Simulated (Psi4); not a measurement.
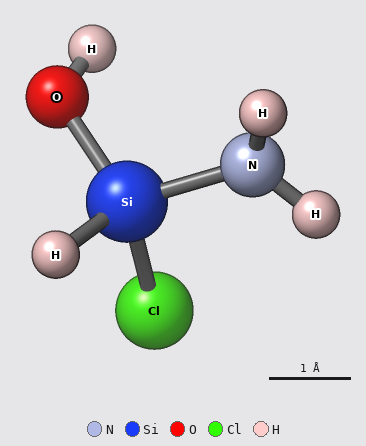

Figure 1. The structure (ball-and-stick view, seen at a tilt). Bond lengths as drawn: Cl–Si 2.06 Å, H–N 1.01 Å, H–O 0.96 Å, H–Si 1.47 Å, N–Si 1.70 Å and O–Si 1.63 Å.

## SiNH4ClO: energy and gradient calculation

System: SiNH4ClO, SMILES N[SiH](O)Cl.
Method: HF/def2-SVPD, RHF (Psi4 1.11).

The geometry comes from this level: PBE0-D4/def2-TZVP.

**Input file (job.dat)**
```
memory 1600 MB

molecule molecule1 {
  N     -0.749800     0.885600    -0.289000
  Si     0.524400    -0.226200    -0.115300
  O      0.551300    -0.861300     1.386900
  Cl     0.173100    -1.641600    -1.566900
  H     -1.217200     0.998000    -1.172700
  H     -0.806900     1.712400     0.283000
  H      1.896700     0.277200    -0.308600
  H     -0.279500    -1.201200     1.726700
  units angstrom
  symmetry c1
}

set globals {
  basis def2-SVPD
  scf_type df
  orbital_optimizer_package ooo
}

gradient('hf')
print_variables()
```

Machine: 1 thread of Intel Xeon @ 2.50GHz (Skylake/Cascade Lake), 64 GiB of memory available, shared host.

Run as:
```bash
psi4 -i job.dat -o job.out -n 1
```

**Output**
```
Psi4 1.11 release

gradient() will perform analytic gradient computation.

   => Loading Basis Set <=

    Name: DEF2-SVPD
    Role: ORBITAL
    Keyword: BASIS

         ---------------------------------------------------------
                                   SCF
                              RHF Reference
                        1 Threads,   1525 MiB Core
         ---------------------------------------------------------

  ==> Geometry <==

    Molecular point group: c1
    Full point group: C1

    Geometry (in Angstrom), charge = 0, multiplicity = 1:

       Center              X                  Y                   Z               Mass
    ------------   -----------------  -----------------  -----------------  -----------------
         N           -0.941938212427     1.538429326716     0.116768640075    14.003074004430
         SI           0.332261787573     0.426629326716     0.290468640075    27.976926534650
         O            0.359161787573    -0.208470673284     1.792668640075    15.994914619570
         CL          -0.019038212427    -0.988770673284    -1.161131359925    34.968852682000
         H           -1.409338212427     1.650829326716    -0.766931359925     1.007825032230
         H           -0.999038212427     2.365229326716     0.688768640075     1.007825032230
         H            1.704561787573     0.930029326716     0.097168640075     1.007825032230
         H           -0.471638212427    -0.548370673284     2.132468640075     1.007825032230

  Running in c1 symmetry.

  Rotational constants: A =      0.21839  B =      0.11444  C =      0.08350 [cm^-1]
  Rotational constants: A =   6547.11981  B =   3430.81627  C =   2503.36191 [MHz]
  Nuclear repulsion =  228.759091773363366

  Charge       = 0
  Multiplicity = 1
  Electrons    = 50
  Nalpha       = 25
  Nbeta        = 25

  ==> Algorithm <==

  SCF Algorithm Type is DF.
  DIIS enabled.
  MOM disabled.
  Fractional occupation disabled.
  Guess Type is SAD.
  Energy threshold   = 1.00e-08
  Density threshold  = 1.00e-08
  Integral threshold = 1.00e-12

  ==> Primary Basis <==

  Basis Set: DEF2-SVPD
    Blend: DEF2-SVPD
    Number of shells: 54
    Number of basis functions: 126
    Number of Cartesian functions: 134
    Spherical Harmonics?: true
    Max angular momentum: 2

   => Loading Basis Set <=

    Name: (DEF2-SVPD AUX)
    Role: JKFIT
    Keyword: DF_BASIS_SCF

  ==> Integral Setup <==

  DFHelper Memory: AOs need 0.062 GiB; user supplied 1.118 GiB.
  SCF_SUBTYPE=INCORE selected. In-core MEM_DF algorithm will be used.
  Using in-core AOs.

  ==> MemDFJK: Density-Fitted J/K Matrices <==

    J tasked:                   Yes
    K tasked:                   Yes
    wK tasked:                   No
    Memory [MiB]:              1144
    Algorithm:                 Core
    Schwarz Cutoff:           1E-12
    Mask sparsity (%):       0.6425
    Fitting Condition:        1E-10

   => Auxiliary Basis Set <=

  Basis Set: (DEF2-SVPD AUX)
    Blend: DEF2-UNIVERSAL-JKFIT
    Number of shells: 150
    Number of basis functions: 482
    Number of Cartesian functions: 576
    Spherical Harmonics?: true
    Max angular momentum: 4

  Minimum eigenvalue in the overlap matrix is 2.7061023219E-04.
  Reciprocal condition number of the overlap matrix is 3.1184610931E-05.
    Using symmetric orthogonalization.

  ==> Pre-Iterations <==

  SCF Guess: Superposition of Atomic Densities via on-the-fly atomic UHF (no occupation information).

   -------------------------
    Irrep   Nso     Nmo
   -------------------------
     A        126     126
   -------------------------
    Total     126     126
   -------------------------

  ==> Iterations <==

                           Total Energy        Delta E     RMS |[F,P]|

   @DF-RHF iter SAD:  -879.25851137540121   -8.79259e+02   0.00000e+00
   @DF-RHF iter   1:  -879.75002902810718   -8.79750e+02   4.49810e-03 ADIIS+DIIS
   @DF-RHF iter   2:  -879.85159438593735   -1.01565e-01   2.62903e-03 EDIIS+DIIS
   @DF-RHF iter   3:  -879.89327028905734   -4.16759e-02   3.07386e-04 ADIIS+DIIS
   @DF-RHF iter   4:  -879.89434388742382   -1.07360e-03   9.76343e-05 ADIIS+DIIS
   @DF-RHF iter   5:  -879.89443861827851   -9.47309e-05   2.96192e-05 DIIS
   @DF-RHF iter   6:  -879.89444818551749   -9.56724e-06   7.15653e-06 DIIS
   @DF-RHF iter   7:  -879.89444904379741   -8.58280e-07   2.44904e-06 DIIS
   @DF-RHF iter   8:  -879.89444915641604   -1.12619e-07   7.94325e-07 DIIS
   @DF-RHF iter   9:  -879.89444916937134   -1.29553e-08   2.81630e-07 DIIS
   @DF-RHF iter  10:  -879.89444917065850   -1.28716e-09   1.13657e-07 DIIS
   @DF-RHF iter  11:  -879.89444917088747   -2.28965e-10   3.23366e-08 DIIS
   @DF-RHF iter  12:  -879.89444917090520   -1.77351e-11   1.56016e-08 DIIS
   @DF-RHF iter  13:  -879.89444917090520    0.00000e+00   3.80840e-09 Converged
  Energy and wave function converged.

  ==> Post-Iterations <==

    Orbital Energies [Eh]
    ---------------------

    Doubly Occupied:

       1A   -104.793305     2A    -68.835953     3A    -20.572513
       4A    -15.558915     5A    -10.555006     6A     -8.029642
       7A     -8.027304     8A     -8.027227     9A     -6.192393
      10A     -4.305229    11A     -4.304043    12A     -4.302742
      13A     -1.343158    14A     -1.148904    15A     -1.089613
      16A     -0.767558    17A     -0.686682    18A     -0.672419
      19A     -0.584355    20A     -0.583904    21A     -0.534729
      22A     -0.507200    23A     -0.466347    24A     -0.458393
      25A     -0.429222

    Virtual:

      26A      0.078033    27A      0.110651    28A      0.119611
      29A      0.128276    30A      0.148901    31A      0.158491
      32A      0.163387    33A      0.173007    34A      0.188882
      35A      0.195730    36A      0.220601    37A      0.231414
      38A      0.241686    39A      0.258113    40A      0.279309
      41A      0.287611    42A      0.298651    43A      0.307775
      44A      0.312919    45A      0.323710    46A      0.358290
      47A      0.366295    48A      0.374213    49A      0.399042
      50A      0.402773    51A      0.422296    52A      0.433711
      53A      0.437143    54A      0.442690    55A      0.466044
      56A      0.477938    57A      0.495406    58A      0.503979
      59A      0.519973    60A      0.528365    61A      0.532877
      62A      0.540629    63A      0.560808    64A      0.587079
      65A      0.599343    66A      0.619518    67A      0.651658
      68A      0.676862    69A      0.695149    70A      0.726808
      71A      0.732318    72A      0.754969    73A      0.768533
      74A      0.800737    75A      0.824490    76A      0.876940
      77A      0.957248    78A      1.004573    79A      1.017200
      80A      1.031115    81A      1.058092    82A      1.108178
      83A      1.138153    84A      1.184012    85A      1.223582
      86A      1.247934    87A      1.267479    88A      1.274394
      89A      1.278300    90A      1.322177    91A      1.329761
      92A      1.369452    93A      1.425558    94A      1.476340
      95A      1.494136    96A      1.548244    97A      1.597464
      98A      1.625768    99A      1.676029   100A      1.762464
     101A      1.807888   102A      1.896647   103A      1.916573
     104A      2.017659   105A      2.050648   106A      2.064335
     107A      2.068823   108A      2.114345   109A      2.150369
     110A      2.168279   111A      2.328454   112A      2.359933
     113A      2.507739   114A      2.536967   115A      2.650940
     116A      2.662327   117A      2.987688   118A      2.998893
     119A      3.198780   120A      3.238451   121A      3.324493
     122A      3.399521   123A      3.594523   124A      3.622278
     125A      3.863570   126A      4.268374

    Final Occupation by Irrep:
              A
    DOCC [    25 ]
    NA   [    25 ]
    NB   [    25 ]

  @DF-RHF Final Energy:  -879.89444917089725

   => Energetics <=

    Nuclear Repulsion Energy =            228.7590917733633660
    One-Electron Energy =               -1671.7535745497193602
    Two-Electron Energy =                 563.1000336054588615
    Total Energy =                       -879.8944491708972464

Computation Completed

Properties will be evaluated at   0.000000,   0.000000,   0.000000 [a0]

Properties computed using the SCF density matrix

 Multipole Moments:

 ------------------------------------------------------------------------------------
     Multipole            Electronic (a.u.)      Nuclear  (a.u.)        Total (a.u.)
 ------------------------------------------------------------------------------------

 L = 1.  Multiply by 2.5417464519 to convert [e a0] to [Debye]
 Dipole X            :          0.4378504           -1.0728176           -0.6349672
 Dipole Y            :         -4.2365987            5.0317101            0.7951115
 Dipole Z            :         -2.8754409            3.0944870            0.2190461
 Magnitude           :                                                    1.0408491

 ------------------------------------------------------------------------------------

	total time  =          2 seconds =       0.03 minutes

         ------------------------------------------------------------
                                   SCF GRAD
         ------------------------------------------------------------

  ==> Geometry <==

    Molecular point group: c1
    Full point group: C1

    Geometry (in Angstrom), charge = 0, multiplicity = 1:

       Center              X                  Y                   Z               Mass
    ------------   -----------------  -----------------  -----------------  -----------------
         N           -0.941938212427     1.538429326716     0.116768640075    14.003074004430
         SI           0.332261787573     0.426629326716     0.290468640075    27.976926534650
         O            0.359161787573    -0.208470673284     1.792668640075    15.994914619570
         CL          -0.019038212427    -0.988770673284    -1.161131359925    34.968852682000
         H           -1.409338212427     1.650829326716    -0.766931359925     1.007825032230
         H           -0.999038212427     2.365229326716     0.688768640075     1.007825032230
         H            1.704561787573     0.930029326716     0.097168640075     1.007825032230
         H           -0.471638212427    -0.548370673284     2.132468640075     1.007825032230

  Nuclear repulsion =  228.759091773363366

  ==> Basis Set <==

  Basis Set: DEF2-SVPD
    Blend: DEF2-SVPD
    Number of shells: 54
    Number of basis functions: 126
    Number of Cartesian functions: 134
    Spherical Harmonics?: true
    Max angular momentum: 2

  ==> DFJKGrad: Density-Fitted SCF Gradients <==

    Gradient:                    1
    J tasked:                  Yes
    K tasked:                  Yes
    wK tasked:                  No
    Integrals threads:           1
    Memory [MiB]:             1144
    Schwarz Cutoff:          1E-12
    Fitting Condition:       1E-10

   => Auxiliary Basis Set <=

  Basis Set: (DEF2-SVPD AUX)
    Blend: DEF2-UNIVERSAL-JKFIT
    Number of shells: 150
    Number of basis functions: 482
    Number of Cartesian functions: 576
    Spherical Harmonics?: true
    Max angular momentum: 4

  -Total Gradient:
     Atom            X                  Y                   Z
    ------   -----------------  -----------------  -----------------
       1        0.006153265266    -0.010587095638     0.003252344471
       2       -0.011672051061    -0.009177966283    -0.000577030768
       3        0.019008080342     0.010228600963    -0.011305501629
       4        0.001411941031     0.008133521417     0.006916206114
       5       -0.002468294493     0.000039905999    -0.006612829026
       6        0.000506220682     0.005983854798     0.003995090749
       7        0.003236693845     0.000709653456     0.000913275714
       8       -0.016175855607    -0.005330474700     0.003418444370

	total time  =          2 seconds =       0.03 minutes

  Variable Map:
  ----------------------------------------------------------------------------
  "CURRENT ENERGY"           =>    -879.894449170897
  "CURRENT REFERENCE ENERGY" =>    -879.894449170897
  "HF KINETIC ENERGY"        =>     878.989440236155
  "HF POTENTIAL ENERGY"      =>   -1758.883889407052
  "HF TOTAL ENERGY"          =>    -879.894449170897
  "HF VIRIAL RATIO"          =>       2.001029601601
  "NUCLEAR REPULSION ENERGY" =>     228.759091773363
  "ONE-ELECTRON ENERGY"      =>   -1671.753574549719
  "SCF ITERATION ENERGY"     =>    -879.894449170897
  "SCF ITERATIONS"           =>      13.000000000000
  "SCF TOTAL ENERGY"         =>    -879.894449170897
  "TWO-ELECTRON ENERGY"      =>     563.100033605459

  Array Variable Map:
  ----------------------------------------------------------------------------
  "CURRENT DIPOLE"           =>      -0.634967153393 ... 0.219046106411 1 by 3
  "CURRENT GRADIENT"         =>       0.006153265266 ... 0.003418444370 8 by 3
  "HF TOTAL GRADIENT"        =>       0.006153265266 ... 0.003418444370 8 by 3
  "SCF DIPOLE"               =>      -0.634967153393 ... 0.219046106411 1 by 3
  "SCF TOTAL ENERGIES"       =>    -879.894449170897 ... -879.894449170897 1 by 1
  "SCF TOTAL GRADIENT"       =>       0.006153265266 ... 0.003418444370 8 by 3

    Psi4 run time: 0:00:03.35
```

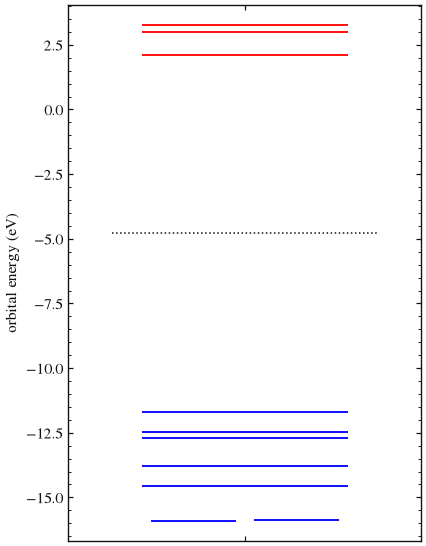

Figure 2. Orbital energies near the frontier; the dotted line parts filled from empty levels, and levels within 0.02 eV of each other stand side by side. Highest filled −11.68 eV, lowest empty 2.12 eV, 13.80 eV apart.

**Key numbers**

- outcome: converged
- total energy: −879.894449 hartree
- basis functions: 126
- largest force: 1.253 eV/Å
- HOMO: −11.68 eV
- LUMO: 2.12 eV
- dipole moment: 2.65 D
- wall time: 4.8 s
- peak memory: 0.24 GiB
